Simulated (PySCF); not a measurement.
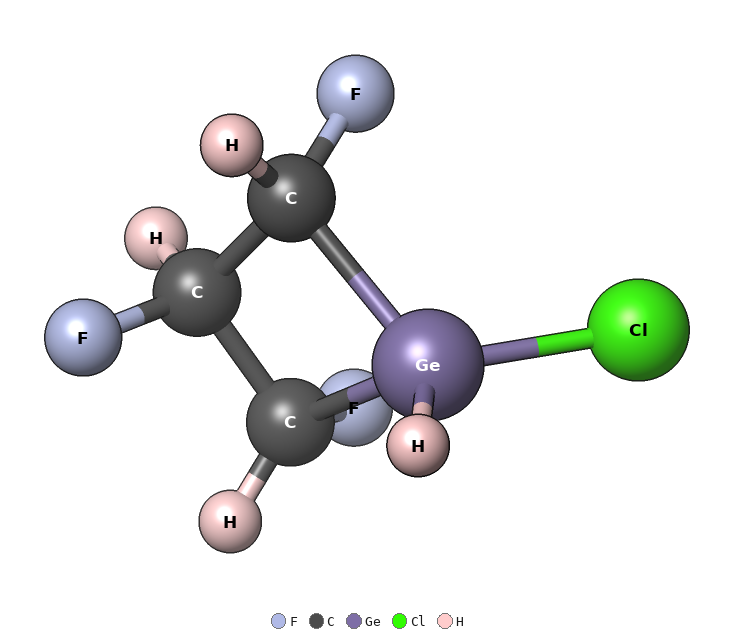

The computed structure is the end point of a GFN2-xTB optimisation. No frequency run is at hand to confirm it as a minimum. Level of theory: PBE0/def2-SVPD, gas phase (PySCF 2.14.0). Excitations: vertical, linear response.

Computed properties:

The species is C₃H₄ClF₃Ge (`F[C@@H]1[C@@H](F)[Ge@@H]([Cl])[C@H]1F`).
- dipole moment: 2.25 D
- HOMO energy (Kohn–Sham orbital): −8.08 eV
- LUMO energy (Kohn–Sham orbital): −1.04 eV
- HOMO–LUMO gap: 7.04 eV
- mean static polarisability: 79.4 bohr³
- lowest vertical singlet excitation: 5.63 eV
- its oscillator strength: 0.005
- brightest of the 8 lowest singlets: 7.61 eV
- its oscillator strength: 0.16

The geometry is semi-empirical. Around Ge such bond lengths and angles can be off by a tenth of an ångström or more and by several degrees, and values that hang on the shape move with them.

Timing: the TDDFT PBE0/def2-SVPD run behind this (12 atoms in its input) took 2.1 min (wall time) on one thread of Intel Xeon at 2.5 GHz, with a peak memory of 0.88 GiB. The host was shared with other jobs, which can slow a run.
